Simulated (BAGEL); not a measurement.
**B3LYP/6-31G(d) (density fitting with qzvpp-jkfit, spherical functions) run of SiNH4F (SMILES N[SiH2]F)**

Aim: the energy change on altering one bond length of SiNH4F at B3LYP/6-31G* (density fitting with qzvpp-jkfit, spherical functions), from 2 runs. 

The results are computed with BAGEL 1.2.2.

**1. The system as given**

SiNH4F: 7 atoms, total charge 0, spin state singlet. SMILES: `N[SiH2]F`. The shape is that of a PBE0-D4/def2-TZVP optimisation. This is one conformer, not always the lowest.

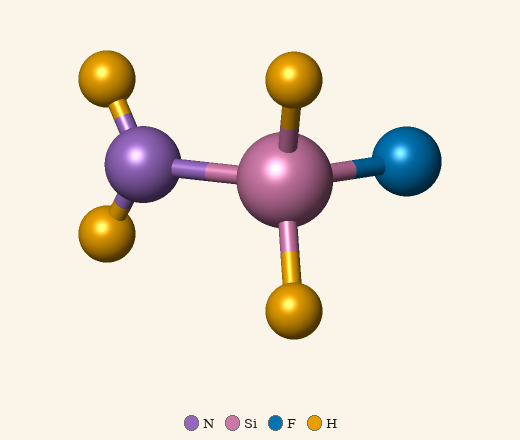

Viewed from a chosen angle; nitrogen purple, silicon pink, fluorine blue, hydrogen amber.

**2. A single-point energy at B3LYP/6-31G(d) (density fitting with qzvpp-jkfit, spherical functions)**

Contents of job.json:

```json
{ "bagel": [

{
  "title": "molecule",
  "basis": "6-31gs.json",
  "df_basis": "qzvpp-jkfit",
  "angstrom": "true",
  "geometry": [
    { "atom": "N", "xyz": [   -0.761500,    0.339000,   -0.625200 ] },
    { "atom": "Si", "xyz": [    0.531100,   -0.115700,    0.373400 ] },
    { "atom": "F", "xyz": [    0.515100,   -1.653900,    0.829800 ] },
    { "atom": "H", "xyz": [   -0.786600,    0.105100,   -1.603600 ] },
    { "atom": "H", "xyz": [   -1.682200,    0.513500,   -0.258400 ] },
    { "atom": "H", "xyz": [    0.455900,    0.676200,    1.620700 ] },
    { "atom": "H", "xyz": [    1.789400,    0.068000,   -0.382300 ] }
  ]
},
{
  "title": "ks",
  "xc_func": "b3lyp"
},
{
  "title": "print",
  "file": "orbitals.molden",
  "orbitals": "true"
}

]}
```

The basis set 6-31G* is read from a file made from the Basis Set Exchange's data (not shown).

Run with:

```
$ BAGEL_NUM_THREADS=1 BAGEL job.json > job.out
```

The program printed:

```text
* using 1 threads per process

  ===============================================================
  ===============================================================

  *** Geometry ***

  { "atom" : "N", "xyz" : [     -1.439026,      0.640617,     -1.181457 ] },
  { "atom" : "Si", "xyz" : [      1.003634,     -0.218641,      0.705624 ] },
  { "atom" : "F", "xyz" : [      0.973398,     -3.125418,      1.568095 ] },
  { "atom" : "H", "xyz" : [     -1.486459,      0.198610,     -3.030365 ] },
  { "atom" : "H", "xyz" : [     -3.178897,      0.970374,     -0.488305 ] },
  { "atom" : "H", "xyz" : [      0.861526,      1.277833,      3.062679 ] },
  { "atom" : "H", "xyz" : [      3.381476,      0.128501,     -0.722442 ] },

  Number of auxiliary basis functions:      354

  Since a DF basis is specified, we compute 2- and 3-index integrals:
    o Being stored without compression. Storage requirement is 0.008 GB

  Number of basis functions:       54
  Number of electrons      :       34

    * METHOD: MOLECULE                             0.10

  *** Kohn-Sham DFT ***

    * Removing 11425 points whose weight is below 1.00e-10
    * Grid points: 92917

  === Nuclear Repulsion ===
   118.5879466640

       - DIIS with orbital gradients will be used.

  === KS iteration (b3lyp / 6-31gs.json) ===
      0       -426.50496990          0.16596859           0.18
      1       -415.09625328          0.14666118           0.18
      2       -386.79218007          0.19997355           0.18
      3       -442.25744740          0.12630536           0.18
      4       -442.66744734          0.11914494           0.18
      5       -445.49675625          0.06085990           0.17
      6       -446.22643522          0.03453059           0.18
      7       -446.55228521          0.00851522           0.18
      8       -446.56824003          0.00166763           0.18
      9       -446.56877333          0.00053399           0.18
     10       -446.56882851          0.00007840           0.18
     11       -446.56882975          0.00000940           0.18
     12       -446.56882978          0.00000192           0.18
     13       -446.56882978          0.00000091           0.17
     14       -446.56882978          0.00000025           0.18
     15       -446.56882978          0.00000007           0.17
     16       -446.56882978          0.00000004           0.17
     17       -446.56882978          0.00000001           0.17
    * SCF iteration converged.

    * Permanent dipole moment:
           (    0.524155,    -0.384371,     0.465796) a.u.

    * METHOD: KS                                   3.52

    * METHOD: PRINT                                0.01

  ===============================================================
```

Wall time 3.9 s (1 thread of Arm Neoverse V1, shared host); peak memory 0.26 GiB.

**3. The distorted shape, same level**

Contents of input.json:

```json
{ "bagel" : [

{
  "title" : "molecule",
  "basis" : "6-31gs.json",
  "df_basis" : "qzvpp-jkfit",
  "angstrom" : "true",
  "geometry" : [
    { "atom" : "N", "xyz" : [   -0.485305,    0.286653,   -0.735234 ] },
    { "atom" : "Si", "xyz" : [    0.807295,   -0.168047,    0.263366 ] },
    { "atom" : "F", "xyz" : [    0.791295,   -1.706247,    0.719766 ] },
    { "atom" : "H", "xyz" : [   -0.510405,    0.052753,   -1.713634 ] },
    { "atom" : "H", "xyz" : [   -1.682200,    0.513500,   -0.258400 ] },
    { "atom" : "H", "xyz" : [    0.732095,    0.623853,    1.510666 ] },
    { "atom" : "H", "xyz" : [    2.065595,    0.015653,   -0.492334 ] }
  ]
},
{
  "title" : "ks",
  "xc_func" : "b3lyp"
},
{
  "title" : "print",
  "file" : "orbitals.molden",
  "orbitals" : "true"
}

]}
```

The basis set 6-31G* is read from a file made from the Basis Set Exchange's data (not shown).

Run with:

```
$ BAGEL_NUM_THREADS=1 BAGEL input.json > input.out
```

The program printed:

```text
* using 1 threads per process

  ===============================================================
  ===============================================================

  *** Geometry ***

  { "atom" : "N", "xyz" : [     -0.917094,      0.541696,     -1.389391 ] },
  { "atom" : "Si", "xyz" : [      1.525566,     -0.317563,      0.497690 ] },
  { "atom" : "F", "xyz" : [      1.495331,     -3.224340,      1.360161 ] },
  { "atom" : "H", "xyz" : [     -0.964526,      0.099689,     -3.238299 ] },
  { "atom" : "H", "xyz" : [     -3.178897,      0.970374,     -0.488305 ] },
  { "atom" : "H", "xyz" : [      1.383459,      1.178911,      2.854745 ] },
  { "atom" : "H", "xyz" : [      3.903409,      0.029580,     -0.930376 ] },

  Number of auxiliary basis functions:      354

  Since a DF basis is specified, we compute 2- and 3-index integrals:
    o Being stored without compression. Storage requirement is 0.008 GB

  Number of basis functions:       54
  Number of electrons      :       34

    * METHOD: MOLECULE                             0.10

  *** Kohn-Sham DFT ***

    * Removing 11044 points whose weight is below 1.00e-10
    * Grid points: 93298

  === Nuclear Repulsion ===
   117.3037526853

       - DIIS with orbital gradients will be used.

  === KS iteration (b3lyp / 6-31gs.json) ===
      0       -426.34150257          0.16377643           0.18
      1       -414.12664739          0.14716701           0.17
      2       -386.71074327          0.20620760           0.17
      3       -441.65417093          0.12827635           0.18
      4       -443.32816833          0.10313467           0.17
      5       -445.26186769          0.06500816           0.17
      6       -446.04679254          0.04178180           0.18
      7       -446.38906318          0.02563406           0.18
      8       -446.51498445          0.00766525           0.18
      9       -446.52740384          0.00048106           0.18
     10       -446.52748210          0.00016286           0.17
     11       -446.52748889          0.00001843           0.17
     12       -446.52748896          0.00000546           0.17
     13       -446.52748896          0.00000326           0.17
     14       -446.52748896          0.00000127           0.17
     15       -446.52748896          0.00000029           0.17
     16       -446.52748896          0.00000005           0.17
     17       -446.52748896          0.00000001           0.17
     18       -446.52748896          0.00000000           0.17
    * SCF iteration converged.

    * Permanent dipole moment:
           (    0.554062,    -0.389037,     0.451668) a.u.

    * METHOD: KS                                   3.66

    * METHOD: PRINT                                0.01

  ===============================================================
```

Wall time 3.9 s (1 thread of Arm Neoverse V1, shared host); peak memory 0.26 GiB.

**4. Results**

At B3LYP/6-31G* (density fitting with qzvpp-jkfit, spherical functions):

| quantity | value |
| --- | --- |
| first shape: total energy | -446.56883 Eh |
| first shape: dipole moment | 2.03 D |
| first shape: HOMO energy | -7.50 eV |
| first shape: LUMO energy | 1.21 eV |
| first shape: HOMO–LUMO gap | 8.71 eV |
| distorted shape: total energy | -446.52749 Eh |
| distorted shape: dipole moment | 2.07 D |
| distorted shape: HOMO energy | -7.39 eV |
| distorted shape: LUMO energy | -0.20 eV |
| distorted shape: HOMO–LUMO gap | 7.18 eV |
| energy change with the N1–H5 bond stretched from 1.006 to 1.308 Å | 1.125 eV |

With the N1–H5 bond stretched from 1.006 to 1.308 Å the energy rises by 1.12 eV (26 kcal/mol). The first shape isn't relaxed at this level, so the change isn't measured from a minimum.
